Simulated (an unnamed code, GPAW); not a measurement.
**Ballistic transport through octane-1,8-dithiol between two Au chains, from relaxation to T(E)**

How well does octane-1,8-dithiol between two Au chains conduct once its atoms have relaxed, and how much do cheaper levels lose?

Main program and level: GPAW 26.7.0 and the unnamed code; unnamed-code plane waves; relaxation of the junction with the lead ends held; PAW set soft_1, in the first sound run; inputs show where later runs differ.

## Step 1: The starting structure

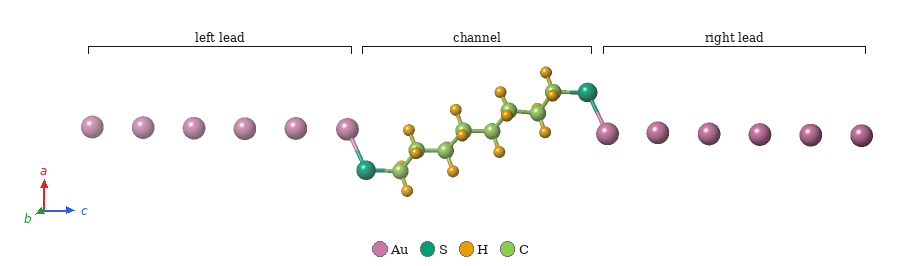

The cell as given, from the side, with the c axis across the page (gold pink, sulfur teal, hydrogen orange, carbon green).

The cell holds 38 atoms: 12 Au, 2 S, 16 H and 8 C. Cell: a = 12.580 Å, b = 9.599 Å, c = 41.934 Å, α = 90.0°, β = 90.0°, γ = 90.0°. Regions: left lead, 6 atoms (6 Au); channel, 26 atoms (2 S, 16 H and 8 C); right lead, 6 atoms (6 Au). Vacuum lies along a and b. The structure is stacked along c, and the current runs across the ab planes.

## Step 2: Relaxation

Transmission follows bond lengths closely, so the atoms between the held lead ends are relaxed first, from a slightly shaken start that lets symmetry break.

File input.yaml:

```yaml
crystal:
  lattice:
    - [12.5800846122, 0.0, 0.0]
    - [0.0, 9.598779823, 0.0]
    - [0.0, 0.0, 41.9337706378]
  atoms:
    - { symbol: Au, position: [0.5, 0.5, 0.0310012665] }
    - { symbol: Au, position: [0.5, 0.5, 0.0930037996] }
    - { symbol: Au, position: [0.5, 0.5, 0.1550063326] }
    - { symbol: Au, position: [0.5, 0.5, 0.2170088657] }
    - { symbol: Au, position: [0.503447699, 0.5004306759, 0.2792040305] }
    - { symbol: Au, position: [0.5020818952, 0.5014059189, 0.3421061296] }
    - { symbol: S, position: [0.3426670104, 0.5782355441, 0.3673928909] }
    - { symbol: H, position: [0.3481980305, 0.3841224189, 0.4036703908] }
    - { symbol: C, position: [0.3359089531, 0.4912758939, 0.4063327706] }
    - { symbol: H, position: [0.2572083798, 0.5078789986, 0.4151440739] }
    - { symbol: H, position: [0.5033264714, 0.5245470069, 0.4178169957] }
    - { symbol: C, position: [0.4237241712, 0.5437490825, 0.4280083729] }
    - { symbol: H, position: [0.4189903782, 0.6655926372, 0.4313703124] }
    - { symbol: H, position: [0.4261041575, 0.365385692, 0.4586939311] }
    - { symbol: C, position: [0.4187961361, 0.4746427086, 0.4608848858] }
    - { symbol: H, position: [0.3376295653, 0.5019634633, 0.4708952656] }
    - { symbol: H, position: [0.5863468442, 0.511945552, 0.4745653696] }
    - { symbol: C, position: [0.5033224726, 0.5346438919, 0.4847399598] }
    - { symbol: H, position: [0.49127302, 0.6496967607, 0.4873057235] }
    - { symbol: H, position: [0.5023520013, 0.3548036503, 0.5134958413] }
    - { symbol: C, position: [0.4986438631, 0.4646751771, 0.5172138036] }
    - { symbol: H, position: [0.4170586443, 0.4841971108, 0.5266620674] }
    - { symbol: H, position: [0.6592062326, 0.5049381364, 0.5288199636] }
    - { symbol: C, position: [0.5860625545, 0.5239461061, 0.53977739] }
    - { symbol: H, position: [0.572451609, 0.6348905232, 0.5412168544] }
    - { symbol: H, position: [0.5841572737, 0.3386580725, 0.5678583058] }
    - { symbol: C, position: [0.5727763754, 0.4448910048, 0.5724566021] }
    - { symbol: H, position: [0.4973352064, 0.4694812577, 0.5819998322] }
    - { symbol: H, position: [0.7396126527, 0.4831652617, 0.583517251] }
    - { symbol: C, position: [0.6620078016, 0.504080632, 0.5928959948] }
    - { symbol: H, position: [0.6548518912, 0.6277440894, 0.5967824156] }
    - { symbol: S, position: [0.6575141448, 0.4280249065, 0.6323699417] }
    - { symbol: Au, position: [0.495493068, 0.4976807157, 0.6590691312] }
    - { symbol: Au, position: [0.502336864, 0.4999680989, 0.720522232] }
    - { symbol: Au, position: [0.5, 0.5, 0.7829911343] }
    - { symbol: Au, position: [0.5, 0.5, 0.8449936674] }
    - { symbol: Au, position: [0.5, 0.5, 0.9069962004] }
    - { symbol: Au, position: [0.5, 0.5, 0.9689987335] }
kpoints:
  mp_grid: { grid: [1, 1, 2] }
hamiltonian:
  xc: pbe
  pseudopotentials: { kind: paw, paw: { folder: soft_1 } }
scf:
  occupations: { method: fermi_dirac, width: 0.1 }
relax:
  f_tol: 0.03
  max_steps: 80
  constraints: [{ sites: [0, 1, 2, 3, 34, 35, 36, 37] }]
```

The run is started by

```
$ dft run input.yaml --threads 4 --pin off --max-ram 8192MiB --backend cpu --events-out ev --progress --plain --runs-dir out
```

Numbers of over 12 decimals in the logs are rounded to 6 here.

Output:

```text
Engine: dft, aarch64-unknown-linux-gnu
Pseudopotentials: kind: paw
Pseudopotential: Au, paw, valence charge 19, recommended cutoff 420 eV (normal), soft_1/Au.paw
Pseudopotential: S, paw, valence charge 6, recommended cutoff 420 eV (normal), soft_1/S.paw
Pseudopotential: H, paw, valence charge 1, recommended cutoff 420 eV (normal), soft_1/H.paw
Pseudopotential: C, paw, valence charge 4, recommended cutoff 420 eV (normal), soft_1/C.paw
Functional definition: PBE
  parameter kappa = 0.804
  parameter beta = 0.066725
  exchange = pbe_x(kappa = kappa, mu = beta*pi^2/3)
  correlation = pbe_c(beta = beta)
Crystal: 38 atoms, lattice volume = 5063.648 Å³
Basis set: ecut = 420 eV, 98819 PW (Γ), exchange–correlation on 180×144×576 points (8 copies of the dense FFT grid, shifted against one another)
Bands: 182, of which v1, the nominal top of the filled ones, is band 144 counted from 1 (143 counted from 0)
Symmetry: 1 space group operations
Space group: P1 (ITA 1), of the structure as read, at distance tolerance 1.7e-4 Å
k-points: 2
Non-local potential: Au, projectors of the file, l = 0: 3, l = 1: 2, l = 2: 2, l = 3: 1
Non-local potential: S, projectors of the file, l = 0: 2, l = 1: 2, l = 2: 1
Non-local potential: H, projectors of the file, l = 0: 2, l = 1: 1
Non-local potential: C, projectors of the file, l = 0: 2, l = 1: 2, l = 2: 1
PAW form: soft (Blöchl's): semilocal exchange-correlation on the pseudo side does not see the compensation charge
PAW one-centre angular grid: Au, 590 points (default); XC on 64 Gauss nodes
PAW one-centre angular grid: S, 110 points (default); XC on 64 Gauss nodes
PAW one-centre angular grid: H, 110 points (default); XC on 64 Gauss nodes
PAW one-centre angular grid: C, 110 points (default); XC on 64 Gauss nodes
Initial density: superposition of atomic densities (neutral atoms: chi_scale 0, normalization atom)
Initial wavefunctions: pseudopotential atomic-orbital guess
Functional: x = pbe(κ = 0.804, μ = 0.219515), c = pbe(β = 0.066725)
SCF iter   1: F=—  HF=-161881.614356 eV  |F-HF|=—  |Δ(HF+E_count)|=         —  Δρ=2.83e-2  dr2=5.32e1  ethr=3.10e-3  ⟨swp⟩=8.5  Hψ=1878  notcnv=0  defer=30
preconditioner: auto → LDOS  [insulator: Δε(μ)=0.389 eV  Ē_g=7.783 eV  σ=0.100 eV  W_gap=0.63  n_scr=424 (ndim 8)  ℏωp=7.1 eV  f_vac=0.804  D(μ)=16.52/eV (n_scr^D=34)  ε∞_Penn≈1.8  β→1.0]
SCF iter   2: F=—  HF=-161900.998914 eV  |F-HF|=—  |Δ(HF+E_count)|=    1.94e1  Δρ=4.04e-2  dr2=3.83e2  ethr=3.10e-3  ⟨swp⟩=6.5  Hψ=1427  notcnv=0  defer=46  recentre
SCF iter   3: F=—  HF=-161868.483931 eV  |F-HF|=—  |Δ(HF+E_count)|=    3.25e1  Δρ=1.16e-2  dr2=1.04e1  ethr=3.10e-3  ⟨swp⟩=4.5  Hψ=890  notcnv=0  defer=43
SCF iter   4: F=—  HF=-161866.360627 eV  |F-HF|=—  |Δ(HF+E_count)|=    2.12e0  Δρ=4.30e-3  dr2=2.95e0  ethr=3.10e-3  ⟨swp⟩=4.5  Hψ=832  notcnv=0  defer=57
SCF iter   5: F=—  HF=-161865.641425 eV  |F-HF|=—  |Δ(HF+E_count)|=   7.19e-1  Δρ=1.87e-3  dr2=8.37e-1  ethr=1.02e-3  ⟨swp⟩=4.0  Hψ=725  notcnv=0  defer=49
SCF iter   6: F=—  HF=-161865.427144 eV  |F-HF|=—  |Δ(HF+E_count)|=   2.14e-1  Δρ=1.21e-3  dr2=3.41e-1  ethr=2.91e-4  ⟨swp⟩=3.0  Hψ=527  notcnv=0  defer=52
SCF iter   7: F=—  HF=-161865.306924 eV  |F-HF|=—  |Δ(HF+E_count)|=   1.20e-1  Δρ=7.11e-4  dr2=6.69e-2  ethr=1.18e-4  ⟨swp⟩=5.0  Hψ=961  notcnv=0  defer=49
SCF iter   8: F=—  HF=-161865.295551 eV  |F-HF|=—  |Δ(HF+E_count)|=   1.14e-2  Δρ=3.70e-4  dr2=3.90e-2  ethr=2.32e-5  ⟨swp⟩=4.0  Hψ=723  notcnv=0  defer=49
SCF iter   9: F=—  HF=-161865.294247 eV  |F-HF|=—  |Δ(HF+E_count)|=   1.30e-3  Δρ=2.27e-4  dr2=1.95e-2  ethr=1.35e-5  ⟨swp⟩=1.0  Hψ=420  notcnv=0  defer=49
SCF iter  10: F=—  HF=-161865.288838 eV  |F-HF|=—  |Δ(HF+E_count)|=   5.41e-3  Δρ=6.59e-5  dr2=9.10e-4  ethr=6.79e-6  ⟨swp⟩=2.0  Hψ=500  notcnv=0  defer=49
SCF iter  11: F=—  HF=-161865.288856 eV  |F-HF|=—  |Δ(HF+E_count)|=   1.89e-5  Δρ=2.96e-5  dr2=7.40e-5  ethr=3.16e-7  ⟨swp⟩=2.0  Hψ=516  notcnv=0  defer=49
SCF iter  12: F=—  HF=-161865.288877 eV  |F-HF|=—  |Δ(HF+E_count)|=   2.10e-5  Δρ=1.61e-5  dr2=2.96e-5  ethr=7.81e-9  ⟨swp⟩=5.0  Hψ=1308  notcnv=0
SCF iter  13: F=-161865.288883 eV  HF=-161865.288885 eV  |F-HF|=1.52e-6  |Δ(HF+E_count)|=   7.18e-6  Δρ=7.38e-6  dr2=8.94e-6  ethr=7.81e-9  ⟨swp⟩=4.0  Hψ=1104  notcnv=0
SCF 1 converged in 13 iterations: F = -161865.288883 eV  dr2 = 8.94e-6
  greatest PAW one-centre occupation: 1.000 electrons in one spin orbital (limit 2), on the Au atom at site 5 (counted from 0), in its partial waves of l = 0
relax step   1: F+E_penalty+E_count = -161865.28888308 eV  Δ(F+E_penalty+E_count) = +0.000e0 eV  max|allowed force component| = 3.465e0 eV/Å  Δτ_max = 0.0000 Å  (13 SCF iters, dr2 threshold 2.25e-5 eV, accepted)
Initial density: handed on by an earlier stage of this run
Initial wavefunctions: those handed on with the density
iter 1 solved again at ethr=4.01e-4 eV; its pass at ethr=3.10e-3 eV (dr2=1.16e0 eV) is discarded
SCF iter   1: F=—  HF=-161866.667656 eV  |F-HF|=—  |Δ(HF+E_count)|=         —  Δρ=5.45e-3  dr2=1.15e0  ethr=4.01e-4  ⟨swp⟩=1.0  Hψ=1561  notcnv=0  defer=49
preconditioner: auto → LDOS  [metal: Δε(μ)=0.171 eV  Ē_g=7.895 eV  σ=0.100 eV  W_gap=0.35  n_scr=424 (ndim 8)  ℏωp=7.2 eV  f_vac=0.822  D(μ)=14.23/eV (n_scr^D=28)  β→1.0]
SCF iter   2: F=—  HF=-161866.607085 eV  |F-HF|=—  |Δ(HF+E_count)|=   6.06e-2  Δρ=2.36e-3  dr2=4.82e-1  ethr=4.00e-4  ⟨swp⟩=3.0  Hψ=814  notcnv=0  defer=49
SCF iter   3: F=—  HF=-161866.500606 eV  |F-HF|=—  |Δ(HF+E_count)|=   1.06e-1  Δρ=9.65e-4  dr2=9.63e-2  ethr=1.67e-4  ⟨swp⟩=3.0  Hψ=610  notcnv=0  defer=49
SCF iter   4: F=—  HF=-161866.482214 eV  |F-HF|=—  |Δ(HF+E_count)|=   1.84e-2  Δρ=2.70e-4  dr2=5.37e-3  ethr=3.34e-5  ⟨swp⟩=2.0  Hψ=610  notcnv=0  defer=49
SCF iter   5: F=—  HF=-161866.482253 eV  |F-HF|=—  |Δ(HF+E_count)|=   3.90e-5  Δρ=1.07e-4  dr2=1.23e-3  ethr=1.87e-6  ⟨swp⟩=2.0  Hψ=507  notcnv=0  defer=49
SCF iter   6: F=—  HF=-161866.482659 eV  |F-HF|=—  |Δ(HF+E_count)|=   4.06e-4  Δρ=5.30e-5  dr2=2.44e-4  ethr=4.28e-7  ⟨swp⟩=2.0  Hψ=479  notcnv=0  defer=49
SCF iter   7: F=—  HF=-161866.482840 eV  |F-HF|=—  |Δ(HF+E_count)|=   1.81e-4  Δρ=2.42e-5  dr2=5.83e-5  ethr=8.47e-8  ⟨swp⟩=2.0  Hψ=497  notcnv=0  defer=49
SCF iter   8: F=-161866.482870 eV  HF=-161866.482867 eV  |F-HF|=3.00e-6  |Δ(HF+E_count)|=   2.70e-5  Δρ=9.22e-6  dr2=9.69e-6  ethr=2.03e-8  ⟨swp⟩=4.0  Hψ=1088  notcnv=0
SCF 2 converged in 8 iterations: F = -161866.482870 eV  dr2 = 9.69e-6
relax step   2: F+E_penalty+E_count = -161866.48286978 eV  Δ(F+E_penalty+E_count) = -1.194e0 eV  max|allowed force component| = 1.175e0 eV/Å  Δτ_max = 0.1924 Å  (8 SCF iters, dr2 threshold 1.00e-4 eV, accepted)
[...]
relax step  25: F+E_penalty+E_count = -161867.81481855 eV  Δ(F+E_penalty+E_count) = -4.276e-3 eV  max|allowed force component| = 6.301e-2 eV/Å  Δτ_max = 0.0999 Å  (8 SCF iters, dr2 threshold 3.10e-6 eV, accepted)
relax step  26: F+E_penalty+E_count = -161867.81710325 eV  Δ(F+E_penalty+E_count) = -2.285e-3 eV  max|allowed force component| = 5.048e-2 eV/Å  Δτ_max = 0.0786 Å  (9 SCF iters, dr2 threshold 1.70e-6 eV, accepted)
relax step  27: F+E_penalty+E_count = -161867.81723356 eV  Δ(F+E_penalty+E_count) = -1.303e-4 eV  max|allowed force component| = 7.071e-2 eV/Å  Δτ_max = 0.0694 Å  (9 SCF iters, dr2 threshold 1.40e-6 eV, accepted)
relax step  28: F+E_penalty+E_count = -161867.81895510 eV  Δ(F+E_penalty+E_count) = -1.722e-3 eV  max|allowed force component| = 1.785e-2 eV/Å  Δτ_max = 0.0172 Å  (6 SCF iters, dr2 threshold 3.21e-6 eV, accepted)
iter 1 solved again at ethr=4.88e-10 eV; its pass at ethr=3.10e-3 eV (dr2=1.41e-6 eV) is discarded
SCF iter   1: F=—  HF=-161867.818908 eV  |F-HF|=—  |Δ(HF+E_count)|=         —  Δρ=3.87e-6  dr2=1.40e-6  ethr=4.88e-10  ⟨swp⟩=1.0  Hψ=856  notcnv=0  defer=48
preconditioner: auto → LDOS  [metal: Δε(μ)=0.162 eV  Ē_g=7.959 eV  σ=0.100 eV  W_gap=0.34  n_scr=424 (ndim 8)  ℏωp=7.2 eV  f_vac=0.822  D(μ)=14.21/eV (n_scr^D=28)  β→1.0]
SCF iter   2: F=—  HF=-161867.818955 eV  |F-HF|=—  |Δ(HF+E_count)|=   4.70e-5  Δρ=2.83e-6  dr2=8.21e-7  ethr=4.87e-10  ⟨swp⟩=2.0  Hψ=542  notcnv=0  defer=48
SCF iter   3: F=—  HF=-161867.818955 eV  |F-HF|=—  |Δ(HF+E_count)|=   3.92e-7  Δρ=1.96e-6  dr2=3.93e-7  ethr=2.85e-10  ⟨swp⟩=2.0  Hψ=556  notcnv=0  defer=48
SCF iter   4: F=—  HF=-161867.818956 eV  |F-HF|=—  |Δ(HF+E_count)|=   6.95e-7  Δρ=1.05e-6  dr2=1.03e-7  ethr=1.36e-10  ⟨swp⟩=2.0  Hψ=486  notcnv=0  defer=48
SCF iter   5: F=-161867.818956 eV  HF=-161867.818956 eV  |F-HF|=6.00e-8  |Δ(HF+E_count)|=   2.24e-7  Δρ=3.87e-7  dr2=1.39e-8  ethr=3.47e-11  ⟨swp⟩=5.0  Hψ=1153  notcnv=0
SCF 29 converged in 5 iterations: F = -161867.818956 eV  dr2 = 1.39e-8
relax step  29: F+E_penalty+E_count = -161867.81895599 eV  Δ(F+E_penalty+E_count) = -8.905e-7 eV  max|allowed force component| = 1.788e-2 eV/Å  Δτ_max = 0.0000 Å  (5 SCF iters, accepted)
SCF converged after 5 iterations
Free energy (F): -161867.818956 eV
Harris-Foulkes:  -161867.818956 eV  (|F-HF|=6.00e-8)
Internal energy: -161867.333067 eV  (E = F + TS)
E sigma→0 (E₀):  -161867.576012 eV
Entropy (-TS):   -0.485889 eV (-12.787 meV/atom)
Fermi energy:    -4.465777 eV
--- Per-component energies (eV) ---
  E_band       = -8349.329885
  E_kinetic    = 8085.566217
  E_local      = -99389.804768  (includes V_loc(G=0)·N_el)
  E_nonlocal   = 1444.575415
  E_hartree    = 45152.629155
  E_xc         = -3258.613199
  E_vxc        = -3916.808225  (∫ρ·V_xc dr)
  E_paw        = -118820.801299  (= ΣΔE_a)
  E_vpaw       = -4878.122044  (= ΣTr[D̂ρ^β])
  E_aug_tail   = 0.002477  (compensation charges beyond the density's cutoff)
  E_ewald      = 4919.112935
  E_smearing   = -0.485889  (= −TS)
  E_closure    = 0.000000  (closes the sum)
  Σ components = -161867.818956   (vs F -161867.818956, Δ=0.00e0)
--- Forces (eV/Å), atoms counted from 1 ---
  atom   1  Au     0.05423914    -0.00315950     0.01606837
  atom   2  Au     0.07367799    -0.00883717    -0.03855547
  atom   3  Au    -0.20247244     0.00616948     0.08647026
  atom   4  Au     0.10519311     0.00498978    -0.12050186
  atom   5  Au     0.01138395     0.00185500    -0.00259927
  atom   6  Au    -0.00874370    -0.00248903    -0.00108759
  atom   7  S      0.00452165     0.00215789     0.00570547
  atom   8  H      0.00109685    -0.00064355     0.00088425
  atom   9  C     -0.00082911     0.00226629     0.00253186
  atom  10  H      0.00097435     0.00016433     0.00056632
  atom  11  H     -0.00384241    -0.00219700    -0.00082268
  atom  12  C      0.00111690     0.00280117    -0.00431446
  atom  13  H      0.00263850    -0.00149301    -0.00134732
  atom  14  H     -0.00880178     0.00889527     0.00439903
  atom  15  C     -0.00213669    -0.00624492     0.01202646
  atom  16  H      0.01478842     0.00679952     0.00069909
  atom  17  H     -0.01788008    -0.00825421    -0.00049403
  atom  18  C      0.00140154     0.00912890    -0.01261966
  atom  19  H      0.01165062    -0.01225287    -0.00451869
  atom  20  H     -0.01145635     0.01229719     0.00445463
  atom  21  C     -0.00151102    -0.00942788     0.01271642
  atom  22  H      0.01776878     0.00825550     0.00055715
  atom  23  H     -0.01506880    -0.00710210    -0.00051539
  atom  24  C      0.00224669     0.00747592    -0.01033440
  atom  25  H      0.00912705    -0.00946860    -0.00450707
  atom  26  H     -0.00304162     0.00219065     0.00150121
  atom  27  C     -0.00094966    -0.00544603     0.00607336
  atom  28  H      0.00395185     0.00229823     0.00032345
  atom  29  H      0.00004756     0.00004649     0.00026225
  atom  30  C     -0.00040097     0.00020013    -0.00380795
  atom  31  H     -0.00108327     0.00170645    -0.00083214
  atom  32  S     -0.00408348    -0.00439609    -0.00249688
  atom  33  Au     0.00912606     0.00359479    -0.00529200
  atom  34  Au    -0.01287755    -0.00271863     0.00319788
  atom  35  Au    -0.10414732    -0.00597150     0.12008716
  atom  36  Au     0.20243844    -0.00436481    -0.08634560
  atom  37  Au    -0.07385725     0.00838678     0.03851705
  atom  38  Au    -0.05420852     0.00282433    -0.01605557
  max |Σ_I F_I| component: 3.72e-5 eV/Å
--- Relaxed structure (29 steps of the walk, 29 accepted, 0 SCFs on fresh bases) ---
  F+E_penalty+E_count = -161867.81895599 eV   max|allowed force component| = 1.788e-2 eV/Å
  atoms:
    - { symbol: Au, position: [0.500000, 0.5, 0.031001] }
    - { symbol: Au, position: [0.500000, 0.5, 0.0930037996] }
    - { symbol: Au, position: [0.500000, 0.5, 0.1550063326] }
    - { symbol: Au, position: [0.500000, 0.5, 0.2170088657] }
    - { symbol: Au, position: [0.367780, 0.506349, 0.263293] }
    - { symbol: Au, position: [0.456275, 0.586262, 0.315084] }
    - { symbol: S, position: [0.478045, 0.677898, 0.363702] }
    - { symbol: H, position: [0.536379, 0.461208, 0.387760] }
    - { symbol: C, position: [0.474235, 0.537725, 0.393365] }
    - { symbol: H, position: [0.396864, 0.485131, 0.391486] }
    - { symbol: H, position: [0.566604, 0.655359, 0.427442] }
    - { symbol: C, position: [0.489781, 0.600367, 0.426625] }
    - { symbol: H, position: [0.428121, 0.679777, 0.430814] }
    - { symbol: H, position: [0.546985, 0.410868, 0.448903] }
    - { symbol: C, position: [0.485819, 0.490997, 0.453267] }
    - { symbol: H, position: [0.408659, 0.436435, 0.452486] }
    - { symbol: H, position: [0.579510, 0.608234, 0.487209] }
    - { symbol: C, position: [0.502176, 0.554002, 0.486515] }
    - { symbol: H, position: [0.441377, 0.634864, 0.490695] }
    - { symbol: H, position: [0.558496, 0.365814, 0.509327] }
    - { symbol: C, position: [0.497693, 0.446672, 0.513507] }
    - { symbol: H, position: [0.420363, 0.392432, 0.512815] }
    - { symbol: H, position: [0.591170, 0.564388, 0.547517] }
    - { symbol: C, position: [0.514061, 0.509694, 0.546754] }
    - { symbol: H, position: [0.452829, 0.589728, 0.551130] }
    - { symbol: H, position: [0.572038, 0.321049, 0.569198] }
    - { symbol: C, position: [0.510280, 0.400322, 0.573398] }
    - { symbol: H, position: [0.433530, 0.345150, 0.572595] }
    - { symbol: H, position: [0.603030, 0.515956, 0.608505] }
    - { symbol: C, position: [0.525799, 0.462992, 0.606658] }
    - { symbol: H, position: [0.463468, 0.539208, 0.612289] }
    - { symbol: S, position: [0.522502, 0.322811, 0.636322] }
    - { symbol: Au, position: [0.544040, 0.414447, 0.684960] }
    - { symbol: Au, position: [0.632313, 0.495212, 0.736718] }
    - { symbol: Au, position: [0.500000, 0.5, 0.782991] }
    - { symbol: Au, position: [0.500000, 0.5, 0.844994] }
    - { symbol: Au, position: [0.500000, 0.5, 0.906996] }
    - { symbol: Au, position: [0.500000, 0.5, 0.9689987335] }
```

The job ended after 19 min (4 threads of Arm Neoverse V1, shared host; peak memory 5.5 GiB; 74 min of CPU time).

[end of part 1 of 4]

[Logs are printed without paths, hosts, clocks, repeated set-up lines and the standing remarks that a program may print on its own settings, such as how far it seeks lower states.]

[Hosts, paths, dates, database ids (printed as entryN), source tags and the programs' standing remarks are cut or masked in the printed files.]
